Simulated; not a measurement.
**Molecular dynamics of C₂H₃BS (part 1 of 5)**

C₂H₃BS, computed with RKS B3LYP/def2-SVP.

It belongs to a series of runs on one base structure; here: dynamics from the highest image of the converged band.

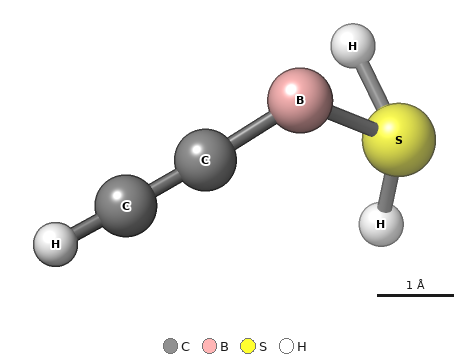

The structure as given in the input (ball-and-stick view, seen at a tilt).

Summary:

| quantity | value |
| --- | --- |
| outcome | finished |
| mean temperature over the second half | 416 K |
| trajectory | 200 steps, 100 fs |
| ensemble | nve |
| temperature in the input | 100.0 K |
| time step | 0.5 fs |
| potential energy (last step) | −13624.4600 eV |
| mean-field energy (last step) | −13624.4600 eV |
| largest force (length of the vector) (last step) | 1.155 eV/Å |
| hardware | 1 thread of Arm Neoverse V1, 24 GiB of memory available, shared host |
| wall time | 8.2 min |
| peak memory | 0.13 GiB |

Notes:

So short a trajectory is not equilibrated.

Input file:
```yaml
crystal:
  periodic: [false, false, false]
  atoms:
    - { symbol: C, position_ang: [-1.772471, -0.019881, -1.06095] }
    - { symbol: C, position_ang: [-0.993123, -0.1166, -0.118448] }
    - { symbol: B, position_ang: [-0.108324, -0.228627, 1.074259] }
    - { symbol: S, position_ang: [1.72552, -0.343352, 0.877276] }
    - { symbol: H, position_ang: [-2.479102, 0.064232, -1.866331] }
    - { symbol: H, position_ang: [1.2833, 0.83354, 1.537538] }
    - { symbol: H, position_ang: [2.344198, -0.189334, -0.443354] }
basis:
  gaussian: { orbitals: def2-SVP }
hamiltonian:
  xc: b3lyp
md:
  timestep: 0.5
  n_steps: 200
  ensemble: nve
  temperature: 100.0
  initial_velocities: maxwell_boltzmann
  seed: 11266
```

Command:
```bash
dft run input.yaml --threads 1 --pin off --max-ram 2048MiB --backend cpu --events-out ev --progress --plain --runs-dir out
```

Output:
```
Engine: dft, aarch64-unknown-linux-gnu
Functional definition: B3LYP
  parameter a0 = 0.2
  parameter ax = 0.72
  parameter ac = 0.81
  exchange = (1 - a0 - ax)*slater_x + ax*b88_x + a0*exact_x
  correlation = (1 - ac)*vwn_rpa_c + ac*lyp_c
837 factors; integrals over basis functions are off by at most 3.5e-4 eV
mean field evaluation 1: about -13616.5922 eV, gradient 4.7e1 eV
mean field evaluation 2: about -13549.6143 eV, gradient 1.3e2 eV
mean field evaluation 4: about -13622.1418 eV, gradient 2.6e1 eV
mean field evaluation 8: about -13623.9741 eV, gradient 5.7e-1 eV
mean field evaluation 16: about -13624.0117 eV, gradient 1.2e-4 eV
mean field -13624.01169311 eV, -500.6731950350 hartree, gradient 4.3e-5 eV, S^2 0.000000; 0 other end points of the search recorded, 0 dependent functions left out
the calculation of the forces begins
reference -13624.01193250 eV, -500.6732038324 hartree; 18, 18 occupied and 57, 57 virtual orbitals, 837 factors
md step     0: t =     0.00 fs  T =   100.0 K  F+E_penalty+E_count = -13624.01169311 eV  E_kin = 0.064630 eV  conserved = -13623.94706311 eV  (30 SCF iters)
these checks for a lower state are left out or cut short: starts, cluster_reference, orbital_swaps, neighbouring_geometries, increment
837 factors; integrals over basis functions are off by at most 3.5e-4 eV
mean field -13624.01099735 eV, -500.6731694664 hartree, gradient 1.3e-5 eV, S^2 0.000000; 0 other end points of the search recorded, 0 dependent functions left out
the calculation of the forces begins
reference -13624.01123674 eV, -500.6731782637 hartree; 18, 18 occupied and 57, 57 virtual orbitals, 837 factors
md step     1: t =     0.50 fs  T =    98.9 K  F+E_penalty+E_count = -13624.01099735 eV  E_kin = 0.063949 eV  conserved = -13623.94704870 eV  (28 SCF iters)
[... from here on the SCF iterations and repeated set-up lines of each step are left out, up to the last step ...]
md step     2: t =     1.00 fs  T =    95.9 K  F+E_penalty+E_count = -13624.00899634 eV  E_kin = 0.061988 eV  conserved = -13623.94700863 eV  (28 SCF iters)
md step     3: t =     1.50 fs  T =    91.8 K  F+E_penalty+E_count = -13624.00631950 eV  E_kin = 0.059362 eV  conserved = -13623.94695728 eV  (28 SCF iters)
md step     4: t =     2.00 fs  T =    88.0 K  F+E_penalty+E_count = -13624.00377073 eV  E_kin = 0.056857 eV  conserved = -13623.94691377 eV  (28 SCF iters)
md step     5: t =     2.50 fs  T =    85.3 K  F+E_penalty+E_count = -13624.00203277 eV  E_kin = 0.055140 eV  conserved = -13623.94689303 eV  (28 SCF iters)
md step     6: t =     3.00 fs  T =    84.4 K  F+E_penalty+E_count = -13624.00143680 eV  E_kin = 0.054538 eV  conserved = -13623.94689873 eV  (28 SCF iters)
md step     7: t =     3.50 fs  T =    85.1 K  F+E_penalty+E_count = -13624.00190471 eV  E_kin = 0.054983 eV  conserved = -13623.94692200 eV  (28 SCF iters)
md step     8: t =     4.00 fs  T =    86.9 K  F+E_penalty+E_count = -13624.00308356 eV  E_kin = 0.056137 eV  conserved = -13623.94694675 eV  (28 SCF iters)
md step     9: t =     4.50 fs  T =    89.2 K  F+E_penalty+E_count = -13624.00459335 eV  E_kin = 0.057636 eV  conserved = -13623.94695759 eV  (28 SCF iters)
md step    10: t =     5.00 fs  T =    91.8 K  F+E_penalty+E_count = -13624.00626430 eV  E_kin = 0.059317 eV  conserved = -13623.94694716 eV  (28 SCF iters)
md step    11: t =     5.50 fs  T =    94.9 K  F+E_penalty+E_count = -13624.00825909 eV  E_kin = 0.061342 eV  conserved = -13623.94691711 eV  (28 SCF iters)
md step    12: t =     6.00 fs  T =    99.3 K  F+E_penalty+E_count = -13624.01104921 eV  E_kin = 0.064173 eV  conserved = -13623.94687647 eV  (28 SCF iters)
md step    13: t =     6.50 fs  T =   105.9 K  F+E_penalty+E_count = -13624.01527493 eV  E_kin = 0.068437 eV  conserved = -13623.94683762 eV  (28 SCF iters)
md step    14: t =     7.00 fs  T =   115.6 K  F+E_penalty+E_count = -13624.02155520 eV  E_kin = 0.074744 eV  conserved = -13623.94681112 eV  (28 SCF iters)
md step    15: t =     7.50 fs  T =   129.2 K  F+E_penalty+E_count = -13624.03032001 eV  E_kin = 0.083517 eV  conserved = -13623.94680299 eV  (28 SCF iters)
md step    16: t =     8.00 fs  T =   146.8 K  F+E_penalty+E_count = -13624.04171634 eV  E_kin = 0.094903 eV  conserved = -13623.94681288 eV  (28 SCF iters)
md step    17: t =     8.50 fs  T =   168.3 K  F+E_penalty+E_count = -13624.05561604 eV  E_kin = 0.108782 eV  conserved = -13623.94683420 eV  (28 SCF iters)
md step    18: t =     9.00 fs  T =   193.2 K  F+E_penalty+E_count = -13624.07172427 eV  E_kin = 0.124868 eV  conserved = -13623.94685612 eV  (28 SCF iters)
md step    19: t =     9.50 fs  T =   221.1 K  F+E_penalty+E_count = -13624.08975551 eV  E_kin = 0.142889 eV  conserved = -13623.94686689 eV  (34 SCF iters)
md step    20: t =    10.00 fs  T =   251.8 K  F+E_penalty+E_count = -13624.10961649 eV  E_kin = 0.162757 eV  conserved = -13623.94685997 eV  (30 SCF iters)
md step    21: t =    10.50 fs  T =   285.7 K  F+E_penalty+E_count = -13624.13150952 eV  E_kin = 0.184671 eV  conserved = -13623.94683842 eV  (34 SCF iters)
md step    22: t =    11.00 fs  T =   323.5 K  F+E_penalty+E_count = -13624.15588402 eV  E_kin = 0.209067 eV  conserved = -13623.94681654 eV  (34 SCF iters)
md step    23: t =    11.50 fs  T =   365.8 K  F+E_penalty+E_count = -13624.18321326 eV  E_kin = 0.236398 eV  conserved = -13623.94681576 eV  (34 SCF iters)
md step    24: t =    12.00 fs  T =   412.8 K  F+E_penalty+E_count = -13624.21366151 eV  E_kin = 0.266806 eV  conserved = -13623.94685566 eV  (34 SCF iters)
md step    25: t =    12.50 fs  T =   463.9 K  F+E_penalty+E_count = -13624.24678201 eV  E_kin = 0.299838 eV  conserved = -13623.94694394 eV  (34 SCF iters)
md step    26: t =    13.00 fs  T =   517.3 K  F+E_penalty+E_count = -13624.28139644 eV  E_kin = 0.334325 eV  conserved = -13623.94707131 eV  (34 SCF iters)
md step    27: t =    13.50 fs  T =   570.2 K  F+E_penalty+E_count = -13624.31572781 eV  E_kin = 0.368512 eV  conserved = -13623.94721591 eV  (34 SCF iters)
md step    28: t =    14.00 fs  T =   619.5 K  F+E_penalty+E_count = -13624.34773045 eV  E_kin = 0.400378 eV  conserved = -13623.94735259 eV  (34 SCF iters)
md step    29: t =    14.50 fs  T =   662.2 K  F+E_penalty+E_count = -13624.37547429 eV  E_kin = 0.428012 eV  conserved = -13623.94746215 eV  (34 SCF iters)
md step    30: t =    15.00 fs  T =   696.1 K  F+E_penalty+E_count = -13624.39743979 eV  E_kin = 0.449903 eV  conserved = -13623.94753652 eV  (34 SCF iters)
md step    31: t =    15.50 fs  T =   719.6 K  F+E_penalty+E_count = -13624.41264804 eV  E_kin = 0.465071 eV  conserved = -13623.94757697 eV  (34 SCF iters)
md step    32: t =    16.00 fs  T =   731.9 K  F+E_penalty+E_count = -13624.42064173 eV  E_kin = 0.473051 eV  conserved = -13623.94759049 eV  (35 SCF iters)
md step    33: t =    16.50 fs  T =   733.1 K  F+E_penalty+E_count = -13624.42137906 eV  E_kin = 0.473795 eV  conserved = -13623.94758429 eV  (34 SCF iters)
md step    34: t =    17.00 fs  T =   723.4 K  F+E_penalty+E_count = -13624.41511492 eV  E_kin = 0.467552 eV  conserved = -13623.94756341 eV  (34 SCF iters)
md step    35: t =    17.50 fs  T =   703.7 K  F+E_penalty+E_count = -13624.40231701 eV  E_kin = 0.454788 eV  conserved = -13623.94752925 eV  (34 SCF iters)
md step    36: t =    18.00 fs  T =   674.9 K  F+E_penalty+E_count = -13624.38364170 eV  E_kin = 0.436162 eV  conserved = -13623.94747986 eV  (34 SCF iters)
md step    37: t =    18.50 fs  T =   638.3 K  F+E_penalty+E_count = -13624.35996737 eV  E_kin = 0.412557 eV  conserved = -13623.94741046 eV  (34 SCF iters)
md step    38: t =    19.00 fs  T =   595.9 K  F+E_penalty+E_count = -13624.33246567 eV  E_kin = 0.385148 eV  conserved = -13623.94731725 eV  (32 SCF iters)
md step    39: t =    19.50 fs  T =   550.0 K  F+E_penalty+E_count = -13624.30266430 eV  E_kin = 0.355464 eV  conserved = -13623.94720031 eV  (36 SCF iters)
md step    40: t =    20.00 fs  T =   503.5 K  F+E_penalty+E_count = -13624.27244701 eV  E_kin = 0.325381 eV  conserved = -13623.94706643 eV  (35 SCF iters)
md step    41: t =    20.50 fs  T =   459.6 K  F+E_penalty+E_count = -13624.24393981 eV  E_kin = 0.297008 eV  conserved = -13623.94693165 eV  (35 SCF iters)
md step    42: t =    21.00 fs  T =   421.5 K  F+E_penalty+E_count = -13624.21926003 eV  E_kin = 0.272442 eV  conserved = -13623.94681782 eV  (35 SCF iters)
md step    43: t =    21.50 fs  T =   392.1 K  F+E_penalty+E_count = -13624.20017502 eV  E_kin = 0.253429 eV  conserved = -13623.94674591 eV  (34 SCF iters)
md step    44: t =    22.00 fs  T =   373.0 K  F+E_penalty+E_count = -13624.18777920 eV  E_kin = 0.241052 eV  conserved = -13623.94672712 eV  (35 SCF iters)
md step    45: t =    22.50 fs  T =   364.5 K  F+E_penalty+E_count = -13624.18232351 eV  E_kin = 0.235566 eV  conserved = -13623.94675741 eV  (35 SCF iters)
md step    46: t =    23.00 fs  T =   365.9 K  F+E_penalty+E_count = -13624.18327979 eV  E_kin = 0.236461 eV  conserved = -13623.94681872 eV  (35 SCF iters)
md step    47: t =    23.50 fs  T =   375.6 K  F+E_penalty+E_count = -13624.18962002 eV  E_kin = 0.242733 eV  conserved = -13623.94688694 eV  (35 SCF iters)
md step    48: t =    24.00 fs  T =   391.8 K  F+E_penalty+E_count = -13624.20019209 eV  E_kin = 0.253251 eV  conserved = -13623.94694148 eV  (35 SCF iters)
md step    49: t =    24.50 fs  T =   413.2 K  F+E_penalty+E_count = -13624.21404277 eV  E_kin = 0.267070 eV  conserved = -13623.94697254 eV  (34 SCF iters)
md step    50: t =    25.00 fs  T =   438.8 K  F+E_penalty+E_count = -13624.23057625 eV  E_kin = 0.283593 eV  conserved = -13623.94698297 eV  (35 SCF iters)
md step    51: t =    25.50 fs  T =   468.1 K  F+E_penalty+E_count = -13624.24951515 eV  E_kin = 0.302529 eV  conserved = -13623.94698581 eV  (35 SCF iters)
md step    52: t =    26.00 fs  T =   500.9 K  F+E_penalty+E_count = -13624.27070169 eV  E_kin = 0.323703 eV  conserved = -13623.94699905 eV  (34 SCF iters)
md step    53: t =    26.50 fs  T =   536.6 K  F+E_penalty+E_count = -13624.29382285 eV  E_kin = 0.346784 eV  conserved = -13623.94703926 eV  (35 SCF iters)
md step    54: t =    27.00 fs  T =   574.1 K  F+E_penalty+E_count = -13624.31816020 eV  E_kin = 0.371045 eV  conserved = -13623.94711538 eV  (34 SCF iters)
md step    55: t =    27.50 fs  T =   611.5 K  F+E_penalty+E_count = -13624.34246104 eV  E_kin = 0.395237 eV  conserved = -13623.94722422 eV  (34 SCF iters)
md step    56: t =    28.00 fs  T =   646.2 K  F+E_penalty+E_count = -13624.36499801 eV  E_kin = 0.417649 eV  conserved = -13623.94734939 eV  (34 SCF iters)
md step    57: t =    28.50 fs  T =   675.2 K  F+E_penalty+E_count = -13624.38382998 eV  E_kin = 0.436365 eV  conserved = -13623.94746542 eV  (30 SCF iters)
md step    58: t =    29.00 fs  T =   695.7 K  F+E_penalty+E_count = -13624.39720172 eV  E_kin = 0.449657 eV  conserved = -13623.94754490 eV  (34 SCF iters)
md step    59: t =    29.50 fs  T =   706.2 K  F+E_penalty+E_count = -13624.40395832 eV  E_kin = 0.456389 eV  conserved = -13623.94756916 eV  (34 SCF iters)
md step    60: t =    30.00 fs  T =   706.0 K  F+E_penalty+E_count = -13624.40381930 eV  E_kin = 0.456283 eV  conserved = -13623.94753587 eV  (34 SCF iters)
md step    61: t =    30.50 fs  T =   696.2 K  F+E_penalty+E_count = -13624.39740109 eV  E_kin = 0.449941 eV  conserved = -13623.94745959 eV  (34 SCF iters)
md step    62: t =    31.00 fs  T =   678.7 K  F+E_penalty+E_count = -13624.38598286 eV  E_kin = 0.438618 eV  conserved = -13623.94736441 eV  (34 SCF iters)
md step    63: t =    31.50 fs  T =   655.8 K  F+E_penalty+E_count = -13624.37112884 eV  E_kin = 0.423856 eV  conserved = -13623.94727241 eV  (34 SCF iters)
md step    64: t =    32.00 fs  T =   630.0 K  F+E_penalty+E_count = -13624.35434047 eV  E_kin = 0.407145 eV  conserved = -13623.94719524 eV  (34 SCF iters)
md step    65: t =    32.50 fs  T =   603.0 K  F+E_penalty+E_count = -13624.33686940 eV  E_kin = 0.389736 eV  conserved = -13623.94713297 eV  (34 SCF iters)
md step    66: t =    33.00 fs  T =   576.6 K  F+E_penalty+E_count = -13624.31971229 eV  E_kin = 0.372633 eV  conserved = -13623.94707882 eV  (34 SCF iters)
md step    67: t =    33.50 fs  T =   551.9 K  F+E_penalty+E_count = -13624.30370761 eV  E_kin = 0.356680 eV  conserved = -13623.94702740 eV  (34 SCF iters)
md step    68: t =    34.00 fs  T =   530.2 K  F+E_penalty+E_count = -13624.28961703 eV  E_kin = 0.342637 eV  conserved = -13623.94697992 eV  (34 SCF iters)
md step    69: t =    34.50 fs  T =   512.4 K  F+E_penalty+E_count = -13624.27811693 eV  E_kin = 0.331174 eV  conserved = -13623.94694267 eV  (34 SCF iters)
md step    70: t =    35.00 fs  T =   499.4 K  F+E_penalty+E_count = -13624.26970555 eV  E_kin = 0.322782 eV  conserved = -13623.94692394 eV  (34 SCF iters)
md step    71: t =    35.50 fs  T =   491.5 K  F+E_penalty+E_count = -13624.26458150 eV  E_kin = 0.317653 eV  conserved = -13623.94692890 eV  (34 SCF iters)
md step    72: t =    36.00 fs  T =   488.3 K  F+E_penalty+E_count = -13624.26256941 eV  E_kin = 0.315613 eV  conserved = -13623.94695622 eV  (34 SCF iters)
md step    73: t =    36.50 fs  T =   489.2 K  F+E_penalty+E_count = -13624.26314579 eV  E_kin = 0.316149 eV  conserved = -13623.94699719 eV  (33 SCF iters)
md step    74: t =    37.00 fs  T =   492.9 K  F+E_penalty+E_count = -13624.26557997 eV  E_kin = 0.318542 eV  conserved = -13623.94703758 eV  (33 SCF iters)
md step    75: t =    37.50 fs  T =   498.4 K  F+E_penalty+E_count = -13624.26916102 eV  E_kin = 0.322099 eV  conserved = -13623.94706191 eV  (30 SCF iters)
md step    76: t =    38.00 fs  T =   505.0 K  F+E_penalty+E_count = -13624.27344365 eV  E_kin = 0.326385 eV  conserved = -13623.94705892 eV  (33 SCF iters)
md step    77: t =    38.50 fs  T =   512.8 K  F+E_penalty+E_count = -13624.27842495 eV  E_kin = 0.331398 eV  conserved = -13623.94702744 eV  (34 SCF iters)
md step    78: t =    39.00 fs  T =   522.3 K  F+E_penalty+E_count = -13624.28456615 eV  E_kin = 0.337587 eV  conserved = -13623.94697904 eV  (34 SCF iters)
md step    79: t =    39.50 fs  T =   534.9 K  F+E_penalty+E_count = -13624.29261558 eV  E_kin = 0.345680 eV  conserved = -13623.94693528 eV  (34 SCF iters)
md step    80: t =    40.00 fs  T =   551.4 K  F+E_penalty+E_count = -13624.30326654 eV  E_kin = 0.356344 eV  conserved = -13623.94692232 eV  (34 SCF iters)
md step    81: t =    40.50 fs  T =   572.2 K  F+E_penalty+E_count = -13624.31675567 eV  E_kin = 0.369797 eV  conserved = -13623.94695916 eV  (34 SCF iters)
md step    82: t =    41.00 fs  T =   596.5 K  F+E_penalty+E_count = -13624.33256660 eV  E_kin = 0.385518 eV  conserved = -13623.94704870 eV  (34 SCF iters)
md step    83: t =    41.50 fs  T =   622.3 K  F+E_penalty+E_count = -13624.34937947 eV  E_kin = 0.402205 eV  conserved = -13623.94717472 eV  (33 SCF iters)
md step    84: t =    42.00 fs  T =   646.8 K  F+E_penalty+E_count = -13624.36531575 eV  E_kin = 0.418009 eV  conserved = -13623.94730653 eV  (34 SCF iters)
md step    85: t =    42.50 fs  T =   666.9 K  F+E_penalty+E_count = -13624.37840211 eV  E_kin = 0.430991 eV  conserved = -13623.94741135 eV  (34 SCF iters)
md step    86: t =    43.00 fs  T =   680.2 K  F+E_penalty+E_count = -13624.38707545 eV  E_kin = 0.439609 eV  conserved = -13623.94746647 eV  (33 SCF iters)
md step    87: t =    43.50 fs  T =   685.6 K  F+E_penalty+E_count = -13624.39053977 eV  E_kin = 0.443074 eV  conserved = -13623.94746562 eV  (34 SCF iters)
md step    88: t =    44.00 fs  T =   683.0 K  F+E_penalty+E_count = -13624.38886211 eV  E_kin = 0.441442 eV  conserved = -13623.94742031 eV  (34 SCF iters)
md step    89: t =    44.50 fs  T =   673.8 K  F+E_penalty+E_count = -13624.38280056 eV  E_kin = 0.435448 eV  conserved = -13623.94735295 eV  (34 SCF iters)
md step    90: t =    45.00 fs  T =   659.4 K  F+E_penalty+E_count = -13624.37345792 eV  E_kin = 0.426170 eV  conserved = -13623.94728801 eV  (34 SCF iters)
md step    91: t =    45.50 fs  T =   641.6 K  F+E_penalty+E_count = -13624.36189318 eV  E_kin = 0.414648 eV  conserved = -13623.94724528 eV  (34 SCF iters)
md step    92: t =    46.00 fs  T =   621.3 K  F+E_penalty+E_count = -13624.34880827 eV  E_kin = 0.401574 eV  conserved = -13623.94723452 eV  (34 SCF iters)
md step    93: t =    46.50 fs  T =   599.0 K  F+E_penalty+E_count = -13624.33439127 eV  E_kin = 0.387137 eV  conserved = -13623.94725384 eV  (30 SCF iters)
md step    94: t =    47.00 fs  T =   574.1 K  F+E_penalty+E_count = -13624.31834593 eV  E_kin = 0.371055 eV  conserved = -13623.94729055 eV  (34 SCF iters)
md step    95: t =    47.50 fs  T =   545.8 K  F+E_penalty+E_count = -13624.30009343 eV  E_kin = 0.352769 eV  conserved = -13623.94732479 eV  (34 SCF iters)
md step    96: t =    48.00 fs  T =   513.3 K  F+E_penalty+E_count = -13624.27909004 eV  E_kin = 0.331755 eV  conserved = -13623.94733463 eV  (34 SCF iters)
md step    97: t =    48.50 fs  T =   476.4 K  F+E_penalty+E_count = -13624.25517443 eV  E_kin = 0.307872 eV  conserved = -13623.94730291 eV  (34 SCF iters)
md step    98: t =    49.00 fs  T =   435.7 K  F+E_penalty+E_count = -13624.22883778 eV  E_kin = 0.281614 eV  conserved = -13623.94722342 eV  (35 SCF iters)
md step    99: t =    49.50 fs  T =   393.3 K  F+E_penalty+E_count = -13624.20131924 eV  E_kin = 0.254215 eV  conserved = -13623.94710442 eV  (35 SCF iters)
md step   100: t =    50.00 fs  T =   352.0 K  F+E_penalty+E_count = -13624.17447455 eV  E_kin = 0.227507 eV  conserved = -13623.94696741 eV  (35 SCF iters)
md step   101: t =    50.50 fs  T =   315.0 K  F+E_penalty+E_count = -13624.15044003 eV  E_kin = 0.203599 eV  conserved = -13623.94684056 eV  (35 SCF iters)
md step   102: t =    51.00 fs  T =   285.4 K  F+E_penalty+E_count = -13624.13119104 eV  E_kin = 0.184441 eV  conserved = -13623.94675025 eV  (28 SCF iters)
md step   103: t =    51.50 fs  T =   265.2 K  F+E_penalty+E_count = -13624.11812935 eV  E_kin = 0.171415 eV  conserved = -13623.94671389 eV  (27 SCF iters)
md step   104: t =    52.00 fs  T =   255.4 K  F+E_penalty+E_count = -13624.11181401 eV  E_kin = 0.165078 eV  conserved = -13623.94673605 eV  (28 SCF iters)
md step   105: t =    52.50 fs  T =   255.4 K  F+E_penalty+E_count = -13624.11189346 eV  E_kin = 0.165085 eV  conserved = -13623.94680883 eV  (28 SCF iters)
md step   106: t =    53.00 fs  T =   263.5 K  F+E_penalty+E_count = -13624.11723157 eV  E_kin = 0.170317 eV  conserved = -13623.94691502 eV  (27 SCF iters)
md step   107: t =    53.50 fs  T =   277.2 K  F+E_penalty+E_count = -13624.12617549 eV  E_kin = 0.179142 eV  conserved = -13623.94703351 eV  (35 SCF iters)
md step   108: t =    54.00 fs  T =   293.6 K  F+E_penalty+E_count = -13624.13688478 eV  E_kin = 0.189741 eV  conserved = -13623.94714422 eV  (35 SCF iters)
md step   109: t =    54.50 fs  T =   310.1 K  F+E_penalty+E_count = -13624.14763840 eV  E_kin = 0.200405 eV  conserved = -13623.94723338 eV  (34 SCF iters)
md step   110: t =    55.00 fs  T =   324.5 K  F+E_penalty+E_count = -13624.15704852 eV  E_kin = 0.209754 eV  conserved = -13623.94729478 eV  (34 SCF iters)
```
